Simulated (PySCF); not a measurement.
# AsBr⁻ at other levels of theory, part 2 of 2

PySCF 2.14.0; each run moves one setting of the base script, with the edits that it forces.

## (6) Population analysis

Run 4 changes step after the SCF: mp2 → analyze.

input.py reads:

```python
from pyscf import gto, scf

mol = gto.M(
    atom='As 0 0 0; Br 0 0 2.51',
    basis='cc-pvdz-dk',
    charge=-1,
    spin=1,
    verbose=4,
)
mf = scf.UHF(mol)
mf = mf.sfx2c1e()
mf.kernel()
mf.analyze()
print('orbital energies (hartree):', [e[max(0, n-3):n+3].round(4) for e, n in zip(mf.mo_energy, mol.nelec)])
```

Started as:

```console
$ OMP_NUM_THREADS=1 python input.py
```

Log:

```text
[... 40 set-up lines left out, the same as in an earlier log ...]
init E= -4863.01892913319
[... the frontier-level lines of each cycle are left out ...]

cycle= 1 E= -4863.28072503125  delta_E= -0.262  |g|= 0.12  |ddm|= 0.956
cycle= 2 E= -4863.29284219846  delta_E= -0.0121  |g|= 0.0408  |ddm|= 0.219
cycle= 3 E= -4863.2941328107  delta_E= -0.00129  |g|= 0.0137  |ddm|= 0.0446
cycle= 4 E= -4863.29441291767  delta_E= -0.00028  |g|= 0.00368  |ddm|= 0.0258
cycle= 5 E= -4863.29443891018  delta_E= -2.6e-05  |g|= 0.00165  |ddm|= 0.00679
cycle= 6 E= -4863.29444496127  delta_E= -6.05e-06  |g|= 0.000747  |ddm|= 0.00347
cycle= 7 E= -4863.29444649854  delta_E= -1.54e-06  |g|= 0.000235  |ddm|= 0.00208
cycle= 8 E= -4863.2944466486  delta_E= -1.5e-07  |g|= 0.000104  |ddm|= 0.000598
cycle= 9 E= -4863.29444668278  delta_E= -3.42e-08  |g|= 5.01e-05  |ddm|= 0.000307
cycle= 10 E= -4863.29444669438  delta_E= -1.16e-08  |g|= 2.76e-05  |ddm|= 0.000202
cycle= 11 E= -4863.29444669924  delta_E= -4.86e-09  |g|= 1.06e-05  |ddm|= 0.000176
cycle= 12 E= -4863.29444669991  delta_E= -6.71e-10  |g|= 3.07e-06  |ddm|= 7.48e-05
Extra cycle  E= -4863.29444669993  delta_E= -2.09e-11  |g|= 1.87e-06  |ddm|= 5.39e-06
converged SCF energy = -4863.29444669993  <S^2> = 0.7585689  2S+1 = 2.0085506
**** SCF Summaries ****
Total Energy =                       -4863.294446699933360
Nuclear Repulsion Energy =             243.505848052828725
One-electron Energy =                -7272.951597265801865
Two-electron Energy =                 2166.151302513039354
Two-electron Coulomb Energy =         2340.296753764814184
DFT Exchange-Correlation Energy =     -174.145451251774830
**** MO energy ****
                             alpha | beta                alpha | beta
MO #1   energy= -497.916734140765  | -497.916714322666  occ= 1 | 1
MO #2   energy= -438.694666471522  | -438.692304471752  occ= 1 | 1
MO #3   energy= -66.8253128306513  | -66.8252908351093  occ= 1 | 1
MO #4   energy= -58.7291591773243  | -58.7294863716121  occ= 1 | 1
MO #5   energy= -58.7288693844725  | -58.7285497456697  occ= 1 | 1
MO #6   energy= -58.7285521741857  | -58.7284447657683  occ= 1 | 1
MO #7   energy= -57.5427767691875  | -57.5416795477275  occ= 1 | 1
MO #8   energy= -50.2597750206088  | -50.2571143929763  occ= 1 | 1
MO #9   energy= -50.257760532969   | -50.2548469090605  occ= 1 | 1
MO #10  energy= -50.255445129645   | -50.2533122961281  occ= 1 | 1
MO #11  energy= -9.92291703317004  | -9.92286949042126  occ= 1 | 1
MO #12  energy= -8.03887605073823  | -8.03419609502561  occ= 1 | 1
MO #13  energy= -7.27974064827972  | -7.28052838419231  occ= 1 | 1
MO #14  energy= -7.27603964395766  | -7.27506558903238  occ= 1 | 1
MO #15  energy= -7.27491718850489  | -7.27491172132145  occ= 1 | 1
MO #16  energy= -5.70621313511745  | -5.70200476488202  occ= 1 | 1
MO #17  energy= -5.70301718070306  | -5.68906705117461  occ= 1 | 1
MO #18  energy= -5.6899258803718   | -5.68904349678869  occ= 1 | 1
MO #19  energy= -2.88163803707836  | -2.88182179906333  occ= 1 | 1
MO #20  energy= -2.88003485598249  | -2.87990488901274  occ= 1 | 1
MO #21  energy= -2.87915895837333  | -2.87939868980467  occ= 1 | 1
MO #22  energy= -2.8742129969716   | -2.87392048227725  occ= 1 | 1
MO #23  energy= -2.87417968315096  | -2.87390670247297  occ= 1 | 1
MO #24  energy= -1.83694087065168  | -1.83287237601044  occ= 1 | 1
MO #25  energy= -1.83595806338325  | -1.83071161071653  occ= 1 | 1
MO #26  energy= -1.82371564684707  | -1.82341136557757  occ= 1 | 1
MO #27  energy= -1.82006997263294  | -1.81487012817132  occ= 1 | 1
MO #28  energy= -1.81714066894924  | -1.81393389308793  occ= 1 | 1
MO #29  energy= -0.791465265766396 | -0.789005888040561 occ= 1 | 1
MO #30  energy= -0.524546041091028 | -0.448462821827665 occ= 1 | 1
MO #31  energy= -0.214774971390206 | -0.204093607755142 occ= 1 | 1
MO #32  energy= -0.209106774219622 | -0.202003915413386 occ= 1 | 1
MO #33  energy= -0.205329186752243 | -0.196512678973638 occ= 1 | 1
MO #34  energy= -0.108136681835249 | -0.0424565387383204 occ= 1 | 1
MO #35  energy= -0.0591775017572944 | 0.260991915721582  occ= 1 | 0
MO #36  energy= 0.272108652195927  | 0.289087142548949  occ= 0 | 0
MO #37  energy= 0.665534989434776  | 0.686904879344183  occ= 0 | 0
MO #38  energy= 0.723741697714797  | 0.735667138909247  occ= 0 | 0
MO #39  energy= 0.760574846348136  | 0.805439070165076  occ= 0 | 0
MO #40  energy= 0.797679392991204  | 0.829255282584583  occ= 0 | 0
MO #41  energy= 0.798352793809963  | 0.833748888488686  occ= 0 | 0
MO #42  energy= 0.824136300911665  | 0.833949395999533  occ= 0 | 0
MO #43  energy= 0.827535475136611  | 0.847039370717084  occ= 0 | 0
MO #44  energy= 0.869919397330373  | 0.932706109797159  occ= 0 | 0
MO #45  energy= 0.872765107564353  | 0.93425626645092   occ= 0 | 0
MO #46  energy= 0.948791778034653  | 0.950483684181958  occ= 0 | 0
MO #47  energy= 0.952660016781611  | 0.951983021283665  occ= 0 | 0
MO #48  energy= 0.966754003533164  | 0.969438871229145  occ= 0 | 0
MO #49  energy= 1.01591879561269   | 1.02185971510881   occ= 0 | 0
MO #50  energy= 1.01595042168803   | 1.02201679075754   occ= 0 | 0
MO #51  energy= 1.08402982410014   | 1.09250294133542   occ= 0 | 0
MO #52  energy= 1.1425665607529    | 1.15992291154276   occ= 0 | 0
MO #53  energy= 1.15845166171632   | 1.16448598633217   occ= 0 | 0
MO #54  energy= 1.50591973930805   | 1.51234531470175   occ= 0 | 0

To work with the spin densities directly, `use mulliken_meta_spin()` only printing them here.

 ** Mulliken spin pop alpha/beta on meta-lowdin orthogonal AOs **
 ** Mulliken Spin Density (per AO)  **
spin_pop of  0 As 1s        0.00000
spin_pop of  0 As 2s        0.00000
spin_pop of  0 As 3s        0.00002
spin_pop of  0 As 4s        0.00809
spin_pop of  0 As 5s        0.00040
spin_pop of  0 As 2px       0.00000
spin_pop of  0 As 2py       0.00000
spin_pop of  0 As 2pz      -0.00000
spin_pop of  0 As 3px       0.00000
spin_pop of  0 As 3py       0.00001
spin_pop of  0 As 3pz      -0.00000
spin_pop of  0 As 4px       0.20900
spin_pop of  0 As 4py       0.76789
spin_pop of  0 As 4pz       0.01708
spin_pop of  0 As 5px      -0.00030
spin_pop of  0 As 5py       0.00033
spin_pop of  0 As 5pz      -0.00002
spin_pop of  0 As 3dxy     -0.00001
spin_pop of  0 As 3dyz     -0.00001
spin_pop of  0 As 3dz^2    -0.00001
spin_pop of  0 As 3dxz     -0.00000
spin_pop of  0 As 3dx2-y2   -0.00001
spin_pop of  0 As 4dxy     -0.00017
spin_pop of  0 As 4dyz      0.00002
spin_pop of  0 As 4dz^2     0.00149
spin_pop of  0 As 4dxz     -0.00000
spin_pop of  0 As 4dx2-y2   -0.00008
spin_pop of  1 Br 1s       -0.00000
spin_pop of  1 Br 2s       -0.00000
spin_pop of  1 Br 3s       -0.00002
spin_pop of  1 Br 4s        0.00015
spin_pop of  1 Br 5s        0.00003
spin_pop of  1 Br 2px       0.00000
spin_pop of  1 Br 2py       0.00000
spin_pop of  1 Br 2pz      -0.00000
spin_pop of  1 Br 3px       0.00000
spin_pop of  1 Br 3py       0.00000
spin_pop of  1 Br 3pz      -0.00000
spin_pop of  1 Br 4px       0.00481
spin_pop of  1 Br 4py       0.01775
spin_pop of  1 Br 4pz      -0.02712
spin_pop of  1 Br 5px       0.00008
spin_pop of  1 Br 5py       0.00023
spin_pop of  1 Br 5pz       0.00005
spin_pop of  1 Br 3dxy     -0.00000
spin_pop of  1 Br 3dyz      0.00000
spin_pop of  1 Br 3dz^2     0.00000
spin_pop of  1 Br 3dxz      0.00000
spin_pop of  1 Br 3dx2-y2   -0.00000
spin_pop of  1 Br 4dxy     -0.00000
spin_pop of  1 Br 4dyz      0.00019
spin_pop of  1 Br 4dz^2     0.00014
spin_pop of  1 Br 4dxz     -0.00001
spin_pop of  1 Br 4dx2-y2   -0.00000
 ** Mulliken Spin Density (per atom)  **
spin density of  0 As =      1.00373
spin density of  1 Br =     -0.00373
 ** Mulliken pop alpha/beta on meta-lowdin orthogonal AOs **
 ** Mulliken pop       alpha | beta **
pop of  0 As 1s        1.00000 | 1.00000
pop of  0 As 2s        1.00000 | 1.00000
pop of  0 As 3s        0.99998 | 0.99995
pop of  0 As 4s        0.97869 | 0.97060
pop of  0 As 5s        0.00133 | 0.00093
pop of  0 As 2px       1.00000 | 1.00000
pop of  0 As 2py       1.00000 | 1.00000
pop of  0 As 2pz       1.00000 | 1.00000
pop of  0 As 3px       1.00000 | 1.00000
pop of  0 As 3py       1.00000 | 0.99999
pop of  0 As 3pz       0.99999 | 0.99999
pop of  0 As 4px       0.99740 | 0.78840
pop of  0 As 4py       0.99830 | 0.23041
pop of  0 As 4pz       0.26039 | 0.24331
pop of  0 As 5px       0.00175 | 0.00205
pop of  0 As 5py       0.00091 | 0.00058
pop of  0 As 5pz       0.00081 | 0.00083
pop of  0 As 3dxy      0.99998 | 0.99999
pop of  0 As 3dyz      0.99999 | 1.00000
pop of  0 As 3dz^2     0.99997 | 0.99998
pop of  0 As 3dxz      0.99999 | 1.00000
pop of  0 As 3dx2-y2    0.99999 | 0.99999
pop of  0 As 4dxy      0.00073 | 0.00090
pop of  0 As 4dyz      0.00054 | 0.00052
pop of  0 As 4dz^2     0.00419 | 0.00270
pop of  0 As 4dxz      0.00046 | 0.00046
pop of  0 As 4dx2-y2    0.00036 | 0.00044
pop of  1 Br 1s        1.00000 | 1.00000
pop of  1 Br 2s        1.00000 | 1.00000
pop of  1 Br 3s        0.99958 | 0.99960
pop of  1 Br 4s        0.97584 | 0.97569
pop of  1 Br 5s        0.00035 | 0.00032
pop of  1 Br 2px       1.00000 | 1.00000
pop of  1 Br 2py       1.00000 | 1.00000
pop of  1 Br 2pz       1.00000 | 1.00000
pop of  1 Br 3px       1.00000 | 1.00000
pop of  1 Br 3py       1.00000 | 1.00000
pop of  1 Br 3pz       0.99999 | 1.00000
pop of  1 Br 4px       0.99852 | 0.99370
pop of  1 Br 4py       0.99841 | 0.98065
pop of  1 Br 4pz       0.77551 | 0.80263
pop of  1 Br 5px       0.00120 | 0.00112
pop of  1 Br 5py       0.00132 | 0.00108
pop of  1 Br 5pz       0.00029 | 0.00024
pop of  1 Br 3dxy      1.00000 | 1.00000
pop of  1 Br 3dyz      1.00000 | 1.00000
pop of  1 Br 3dz^2     0.99999 | 0.99999
pop of  1 Br 3dxz      1.00000 | 1.00000
pop of  1 Br 3dx2-y2    1.00000 | 1.00000
pop of  1 Br 4dxy      0.00000 | 0.00000
pop of  1 Br 4dyz      0.00054 | 0.00035
pop of  1 Br 4dz^2     0.00205 | 0.00191
pop of  1 Br 4dxz      0.00069 | 0.00071
pop of  1 Br 4dx2-y2    0.00000 | 0.00000
In total            35.00000 | 34.00000
 ** Mulliken atomic charges   ( Nelec_alpha | Nelec_beta ) **
charge of  0As =     -0.48774  (    17.24574     16.24201 )
charge of  1Br =     -0.51226  (    17.75426     17.75799 )
Dipole moment(X, Y, Z, Debye):  0.00000,  0.00000, -5.86628
orbital energies (hartree): [array([-0.2053, -0.1081, -0.0592,  0.2721,  0.6655,  0.7237]), array([-0.202 , -0.1965, -0.0425,  0.261 ,  0.2891,  0.6869])]
```

Wall time 1.7 s (1 thread of Arm Neoverse V1, shared host).

This run: E(SCF) = -4863.294447 Eh (no change), 12 cycles, ⟨S²⟩ = 0.759.

## (7) Comparison

What follows sums up all 2 parts.

```
                 run  E(SCF) (hartree)  from base (eV)  cycles  gap, α spin (eV)                           after the SCF
                base      -4863.294447               0      12              9.02  MP2 correlation -6.120 eV, core frozen
          bp86 (UKS)      -4867.533831  not comparable       9              1.21                                     n/a
           SCF alone      -4863.294447          0.0000      12              9.02                                     n/a
frozen orbitals none      -4863.294447          0.0000      12              9.02               MP2 correlation -6.600 eV
 population analysis      -4863.294447          0.0000      12              9.02                                     n/a
```

Wall time on 1 thread of Arm Neoverse V1, shared host, start-up included: base 1.7 s; bp86 (UKS) 4.5 s; SCF alone 1.4 s; frozen orbitals none 1.8 s; population analysis 1.7 s.

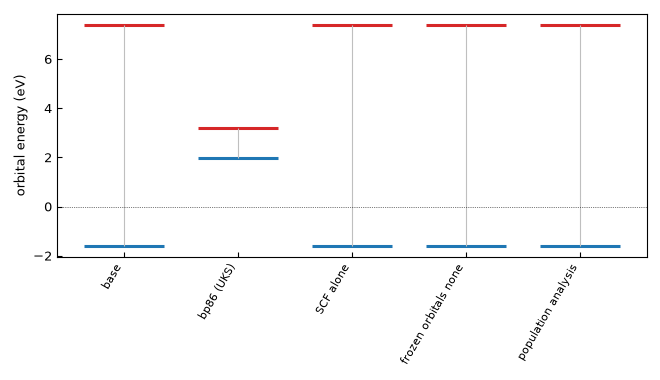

Frontier levels by run: filled blue, empty red. Open-shell runs show the α spin alone.

What this shows: A lower total energy from another functional means nothing by itself.
